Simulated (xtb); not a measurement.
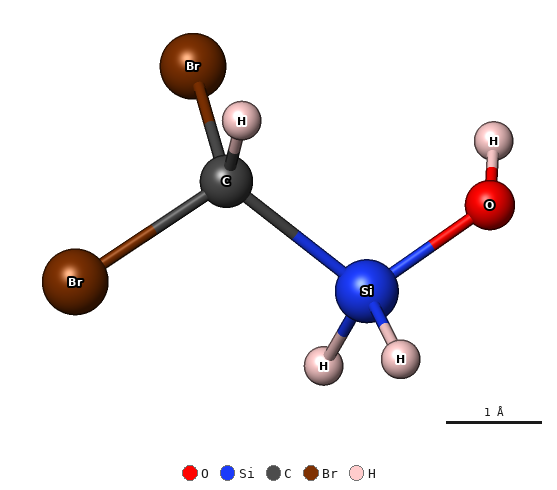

*The structure (ball-and-stick view, seen at a tilt).*

Bond lengths as drawn: Br–C 1.95 to 1.96 Å, C–H 1.09 Å, C–Si 1.93 Å, H–O 0.96 Å, H–Si 1.45 to 1.46 Å and O–Si 1.61 Å.

Frequency calculation of CH4Br2OSi

System: CH4Br2OSi.
Method: GFN2-xTB (xtb 6.7.1).

The geometry was optimised with GFN2-xTB.

## The input (geom.xyz)
```
9

O      0.16040800     1.80918800     0.59244300
Si     0.71886300     0.52585300    -0.20686800
C     -0.39697200    -0.99290900     0.19621900
Br     0.24717400    -2.57218900    -0.74982200
Br    -2.24504900    -0.60609400    -0.32489500
H     -0.72539800     2.15718700     0.50859900
H      2.01649200     0.27534800     0.39188400
H      0.66130900     0.66788500    -1.65660100
H     -0.43682800    -1.26427900     1.24904100
```

## File .CHRG
```
0
```

## File .UHF
```
0
```

## File xcontrol
```
$symmetry
   desy=0.3
$end
```

Machine: 1 thread of Intel Xeon @ 2.70GHz, 189 GiB of memory available, shared host.

Run as:
```bash
xtb geom.xyz --hess --input xcontrol --gfn 2 | tee run.log
```

## Log
```
* xtb version 6.7.1
   ID    Z sym.   atoms
    1    8 O      1
    2   14 Si     2
    3    6 C      3
    4   35 Br     4, 5
    5    1 H      6-9

           -------------------------------------------------
          |                Calculation Setup                |
           -------------------------------------------------

          program call               : xtb geom.xyz --hess --input xcontrol --gfn 2
          coordinate file            : geom.xyz
          omp threads                :                     1

           -------------------------------------------------
          |                 G F N 2 - x T B                 |
           -------------------------------------------------

      * Hamiltonian:
        H0-scaling (s, p, d)           1.850000    2.230000    2.230000
        zeta-weighting                 0.500000
      * Dispersion:
        s8                             2.700000
        a1                             0.520000
        a2                             5.000000
        s9                             5.000000
      * Repulsion:
        kExp                           1.500000    1.000000
        rExp                           1.000000
      * Coulomb:
        alpha                          2.000000
        third order                    shell-resolved
        anisotropic                    true
        a3                             3.000000
        a5                             4.000000
        cn-shift                       1.200000
        cn-exp                         4.000000
        max-rad                        5.000000

          ...................................................
          :                      SETUP                      :
          :.................................................:
          :  # basis functions                  42          :
          :  # atomic orbitals                  39          :
          :  # shells                           17          :
          :  # electrons                        32          :
          :  max. iterations                   250          :
          :  Hamiltonian                  GFN2-xTB          :
          :  restarted?                      false          :
          :  GBSA solvation                  false          :
          :  PC potential                    false          :
          :  electronic temp.          300.0000000     K    :
          :  accuracy                    1.0000000          :
          :  -> integral cutoff          0.2500000E+02      :
          :  -> integral neglect         0.1000000E-07      :
          :  -> SCF convergence          0.1000000E-05 Eh   :
          :  -> wf. convergence          0.1000000E-03 e    :
          :  Broyden damping             0.4000000          :
          :  net charge                          0          :
          :  unpaired electrons                  0          :
          ...................................................

 iter      E             dE          RMSdq      gap      omega  full diag
   1    -18.1804485 -0.181804E+02  0.901E+00    4.35       0.0  T
   2    -18.2552151 -0.747666E-01  0.630E+00    4.14       1.0  T
   3    -18.2524682  0.274686E-02  0.301E+00    4.23       1.0  T
   4    -18.2702182 -0.177499E-01  0.172E+00    4.05       1.0  T
   5    -18.2693994  0.818817E-03  0.990E-01    4.09       1.0  T
   6    -18.2708095 -0.141014E-02  0.304E-01    4.06       1.0  T
   7    -18.2709736 -0.164051E-03  0.219E-01    4.06       1.0  T
   8    -18.2710255 -0.519260E-04  0.130E-01    4.06       1.0  T
   9    -18.2710454 -0.198709E-04  0.575E-02    4.05       1.0  T
  10    -18.2710498 -0.440855E-05  0.184E-02    4.05       1.8  T
  11    -18.2710499 -0.130625E-06  0.101E-02    4.05       3.3  T
  12    -18.2710502 -0.343980E-06  0.471E-03    4.05       7.1  T
  13    -18.2710503 -0.244238E-07  0.250E-03    4.05      13.4  T
  14    -18.2710503 -0.100762E-07  0.155E-03    4.05      21.5  T
  15    -18.2710503 -0.581281E-08  0.650E-04    4.05      51.3  T
  16    -18.2710503 -0.449866E-09  0.476E-04    4.05      70.1  T

   *** convergence criteria satisfied after 16 iterations ***

         #    Occupation            Energy/Eh            Energy/eV
      -------------------------------------------------------------
         1        2.0000           -0.8497922             -23.1240
       ...           ...                  ...                  ...
        10        2.0000           -0.5052443             -13.7484
        11        2.0000           -0.4706198             -12.8062
        12        2.0000           -0.4599633             -12.5162
        13        2.0000           -0.4239319             -11.5358
        14        2.0000           -0.4230895             -11.5129
        15        2.0000           -0.4163658             -11.3299
        16        2.0000           -0.4039812             -10.9929 (HOMO)
        17                         -0.2550994              -6.9416 (LUMO)
        18                         -0.2115988              -5.7579
        19                         -0.2050587              -5.5799
        20                         -0.1912617              -5.2045
        21                         -0.1606233              -4.3708
       ...                                ...                  ...
        39                          0.8090132              22.0144
      -------------------------------------------------------------
                  HL-Gap            0.1488818 Eh            4.0513 eV
             Fermi-level           -0.3295403 Eh           -8.9672 eV

 SCC (total)                   0 d,  0 h,  0 min,  0.018 sec
 SCC setup                      ...        0 min,  0.000 sec (  0.743%)
 Dispersion                     ...        0 min,  0.000 sec (  0.344%)
 classical contributions        ...        0 min,  0.000 sec (  0.144%)
 integral evaluation            ...        0 min,  0.003 sec ( 13.589%)
 iterations                     ...        0 min,  0.011 sec ( 57.879%)
 molecular gradient             ...        0 min,  0.005 sec ( 25.813%)
 printout                       ...        0 min,  0.000 sec (  1.370%)

         :::::::::::::::::::::::::::::::::::::::::::::::::::::
         ::                     SUMMARY                     ::
         :::::::::::::::::::::::::::::::::::::::::::::::::::::
         :: total energy             -18.182671008570 Eh    ::
         :: gradient norm              0.000058939431 Eh/a0 ::
         :: HOMO-LUMO gap              4.051280661412 eV    ::
         ::.................................................::
         :: SCC energy               -18.271044004907 Eh    ::
         :: -> isotropic ES            0.045582446755 Eh    ::
         :: -> anisotropic ES          0.002069324395 Eh    ::
         :: -> anisotropic XC         -0.004957458059 Eh    ::
         :: -> dispersion             -0.007540178058 Eh    ::
         :: repulsion energy           0.088372996337 Eh    ::
         :: add. restraining           0.000000000000 Eh    ::
         :: total charge               0.000000000000 e     ::
         :::::::::::::::::::::::::::::::::::::::::::::::::::::

           -------------------------------------------------
          |                Numerical Hessian                |
           -------------------------------------------------
step length          :   0.00500
SCC accuracy         :   0.30000
Hessian scale factor :   1.00000
frozen atoms in %    :   0.00000    0
RMS gradient         :   0.00006
estimated CPU  time      0.01 min

writing file <hessian>.

 projected vibrational frequencies (cm⁻¹)
eigval :       -0.00    -0.00    -0.00     0.00     0.00     0.00
eigval :       55.82    89.38   140.02   187.10   201.62   278.91
eigval :      446.59   554.23   556.26   623.88   732.66   735.67
eigval :      750.48   767.36   936.35  1090.70  1161.61  2326.67
eigval :     2389.28  2976.20  3628.07
           -------------------------------------------------
          |                Property Printout                |
           -------------------------------------------------

    * Orbital Energies and Occupations

         #    Occupation            Energy/Eh            Energy/eV
      -------------------------------------------------------------
         1        2.0000           -0.8497919             -23.1240
       ...           ...                  ...                  ...
         4        2.0000           -0.6909590             -18.8020
         5        2.0000           -0.6073455             -16.5267
         6        2.0000           -0.5837589             -15.8849
         7        2.0000           -0.5246553             -14.2766
         8        2.0000           -0.5221106             -14.2074
         9        2.0000           -0.5196487             -14.1404
        10        2.0000           -0.5052444             -13.7484
        11        2.0000           -0.4706200             -12.8062
        12        2.0000           -0.4599620             -12.5162
        13        2.0000           -0.4239313             -11.5358
        14        2.0000           -0.4230890             -11.5128
        15        2.0000           -0.4163648             -11.3299
        16        2.0000           -0.4039807             -10.9929 (HOMO)
        17                         -0.2550993              -6.9416 (LUMO)
        18                         -0.2115983              -5.7579
        19                         -0.2050569              -5.5799
        20                         -0.1912595              -5.2044
        21                         -0.1606214              -4.3707
        22                         -0.0644288              -1.7532
        23                         -0.0198282              -0.5396
        24                          0.0161318               0.4390
        25                          0.0249199               0.6781
        26                          0.0274596               0.7472
        27                          0.0295620               0.8044
       ...                                ...                  ...
        39                          0.8090152              22.0144
      -------------------------------------------------------------
                  HL-Gap            0.1488814 Eh            4.0513 eV
             Fermi-level           -0.3295400 Eh           -8.9672 eV

     #   Z          covCN         q      C6AA      α(0)
     1   8 O        1.576    -0.450    21.900     6.315
     2  14 Si       3.752     0.546    95.855    18.738
     3   6 C        3.622    -0.009    21.192     6.636
     4  35 Br       1.328    -0.183   190.153    22.234
     5  35 Br       1.331    -0.184   190.183    22.236
     6   1 H        0.808     0.332     0.632     1.249
     7   1 H        0.921    -0.049     4.075     3.157
     8   1 H        0.920    -0.050     4.082     3.160
     9   1 H        0.928     0.048     2.342     2.393

 Mol. C6AA /au·bohr⁶  :       2780.816732
 Mol. C8AA /au·bohr⁸  :     135528.434925
 Mol. α(0) /au        :         86.117260

Wiberg/Mayer (AO) data.
largest (>0.10) Wiberg bond orders for each atom

 ---------------------------------------------------------------------------
     #   Z sym  total        # sym  WBO       # sym  WBO       # sym  WBO
 ---------------------------------------------------------------------------
     1   8 O    2.230 --     2 Si   1.258     6 H    0.865
     2  14 Si   3.817 --     1 O    1.258     8 H    0.887     7 H    0.885
                             3 C    0.762
     3   6 C    3.848 --     4 Br   1.005     5 Br   0.995     9 H    0.983
                             2 Si   0.762
     4  35 Br   1.067 --     3 C    1.005
     5  35 Br   1.077 --     3 C    0.995
     6   1 H    0.890 --     1 O    0.865
     7   1 H    0.998 --     2 Si   0.885
     8   1 H    0.998 --     2 Si   0.887
     9   1 H    0.998 --     3 C    0.983
 ---------------------------------------------------------------------------

Topologies differ in total number of bonds
Writing topology from bond orders to xtbtopo.mol

molecular dipole:
                 x           y           z       tot (Debye)
Molecule has no symmetry elements
It seems to be the C1 point group
 q only:        0.564       1.270       0.203
   full:        0.533       1.179       0.582       3.607
molecular quadrupole (traceless):
                xx          xy          yy          xz          yz          zz
 q only:       -0.289      -3.234      -1.937      -1.913      -3.175       2.226
  q+dip:       -3.348      -1.834      -3.650      -2.151      -6.802       6.998
   full:       -2.424      -2.017      -2.363      -2.593      -6.221       4.787

           -------------------------------------------------
          |               Frequency Printout                |
           -------------------------------------------------
 projected vibrational frequencies (cm⁻¹)
eigval :       -0.00    -0.00    -0.00     0.00     0.00     0.00
eigval :       55.82    89.38   140.02   187.10   201.62   278.91
eigval :      446.59   554.23   556.26   623.88   732.66   735.67
eigval :      750.48   767.36   936.35  1090.70  1161.61  2326.67
eigval :     2389.28  2976.20  3628.07
 reduced masses (amu)
   1: 52.25   2: 51.84   3: 74.91   4: 65.28   5: 66.60   6: 45.46   7: 23.32   8: 40.28
   9: 62.60  10: 44.52  11: 26.79  12:  4.71  13: 15.43  14: 11.15  15: 14.20  16:  5.01
  17:  7.35  18:  8.15  19:  3.73  20:  3.95  21: 19.74  22:  3.32  23:  1.83  24:  1.90
  25:  1.79  26:  1.82  27:  1.89
 IR intensities (km·mol⁻¹)
   1:  0.05   2:  1.12   3:  0.15   4:  0.07   5:  0.21   6:  0.52   7:  3.44   8:  0.65
   9:  5.50  10:  6.05  11:  1.89  12:142.46  13:  6.77  14: 46.38  15: 38.01  16: 15.13
  17: 96.91  18: 30.99  19: 84.34  20:500.23  21:170.42  22: 10.66  23:122.52  24:182.34
  25:187.03  26:  5.61  27: 20.26
 Raman intensities (Ä⁴*amu⁻¹)
   1:  0.00   2:  0.00   3:  0.00   4:  0.00   5:  0.00   6:  0.00   7:  0.00   8:  0.00
   9:  0.00  10:  0.00  11:  0.00  12:  0.00  13:  0.00  14:  0.00  15:  0.00  16:  0.00
  17:  0.00  18:  0.00  19:  0.00  20:  0.00  21:  0.00  22:  0.00  23:  0.00  24:  0.00
  25:  0.00  26:  0.00  27:  0.00
 output can be read by thermo (or use thermo option).
 writing <g98.out> molden fake output.
 recommended (thermochemical) frequency scaling factor: 1.0
           -------------------------------------------------
          |             Thermodynamic Functions             |
           -------------------------------------------------

c1  symmetry found (for desy threshold:  0.30E+00) used in thermo

          ...................................................
          :                      SETUP                      :
          :.................................................:
          :  # frequencies                          21      :
          :  # imaginary freq.                       0      :
          :  linear?                             false      :
          :  only rotor calc.                    false      :
          :  symmetry                               c1      :
          :  rotational number                       1      :
          :  scaling factor                  1.0000000      :
          :  rotor cutoff                   50.0000000 cm⁻¹ :
          :  imag. cutoff                  -20.0000000 cm⁻¹ :
          :.................................................:

    mode    ω/cm⁻¹     T·S(HO)/kcal·mol⁻¹    T·S(FR)/kcal·mol⁻¹   T·S(vib)
   ------------------------------------------------------------------------
       1     55.82    -1.37141 ( 60.84%)    -1.02376 ( 39.16%)    -1.23526
       2     89.38    -1.09528 ( 91.08%)    -0.88437 (  8.92%)    -1.07647
       3    140.02    -0.83589 ( 98.40%)    -0.75142 (  1.60%)    -0.83454
       4    187.10    -0.67275 ( 99.49%)    -0.66558 (  0.51%)    -0.67271
       5    201.62    -0.63156 ( 99.62%)    -0.64344 (  0.38%)    -0.63161
       6    278.91    -0.45925 ( 99.90%)    -0.54731 (  0.10%)    -0.45934
   ------------------------------------------------------------------------

   temp. (K)  partition function   enthalpy   heat capacity  entropy
                                   cal/mol     cal/K/mol   cal/K/mol   J/K/mol
 298.15  VIB   141.                 3191.823     19.317     20.010
         ROT  0.842E+06              888.752      2.981     30.094
         INT  0.118E+09             4080.576     22.297     50.104
         TR   0.316E+28             1481.254      4.968     42.048
         TOT                        5561.8298    27.2656    92.1525   385.5659

       T/K    H(0)-H(T)+PV         H(T)/Eh          T*S/Eh         G(T)/Eh
   ------------------------------------------------------------------------
    298.15    0.886334E-02    0.558593E-01    0.437846E-01    0.120747E-01
   ------------------------------------------------------------------------

         :::::::::::::::::::::::::::::::::::::::::::::::::::::
         ::                  THERMODYNAMIC                  ::
         :::::::::::::::::::::::::::::::::::::::::::::::::::::
         :: total free energy         -18.170596298960 Eh   ::
         ::.................................................::
         :: total energy              -18.182671009269 Eh   ::
         :: zero point energy           0.046995977553 Eh   ::
         :: G(RRHO) w/o ZPVE           -0.034921267244 Eh   ::
         :: G(RRHO) contrib.            0.012074710309 Eh   ::
         :::::::::::::::::::::::::::::::::::::::::::::::::::::

           -------------------------------------------------
          | TOTAL ENERGY              -18.182671009269 Eh   |
          | TOTAL ENTHALPY            -18.126811691827 Eh   |
          | TOTAL FREE ENERGY         -18.170596298960 Eh   |
          | GRADIENT NORM               0.000059453501 Eh/α |
          | HOMO-LUMO GAP               4.051269094899 eV   |
           -------------------------------------------------

------------------------------------------------------------------------
------------------------------------------------------------------------
 total:
 *  cpu-time:     0 d,  0 h,  0 min,  0.740 sec
 * ratio c/w:     1.000 speedup
 SCF:
 *  cpu-time:     0 d,  0 h,  0 min,  0.019 sec
 * ratio c/w:     1.000 speedup
 analytical hessian:
 *  cpu-time:     0 d,  0 h,  0 min,  0.703 sec
 * ratio c/w:     1.000 speedup
```

## Standard error
```
normal termination of xtb
```

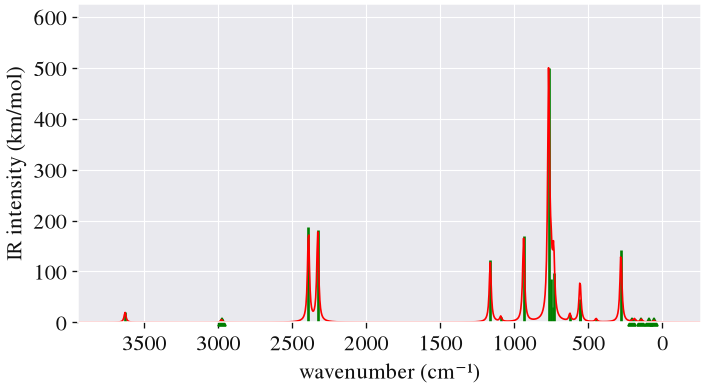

*Harmonic infrared spectrum, unscaled: sticks (degenerate modes added up, dark ones marked on the axis) with a Lorentzian envelope of 16 cm⁻¹ full width, scaled to the tallest stick.*

21 modes from 56 to 3628 cm⁻¹, none imaginary. The strongest line is at 767 cm⁻¹ (500 km/mol).

## Key numbers

| quantity | value |
| --- | --- |
| outcome | converged |
| electrons treated | 32 |
| total energy | −18.182671 hartree |
| dispersion energy | −0.007540 hartree |
| basis functions | 42 |
| HOMO | −10.99 eV |
| LUMO | −6.94 eV |
| zero-point energy | 0.046996 hartree |
| dipole moment | 3.61 D |
| wavenumbers, lowest and highest | 56 and 3628 cm⁻¹ |
| wall time | 0.78 s |
| peak memory | 0.07 GiB |
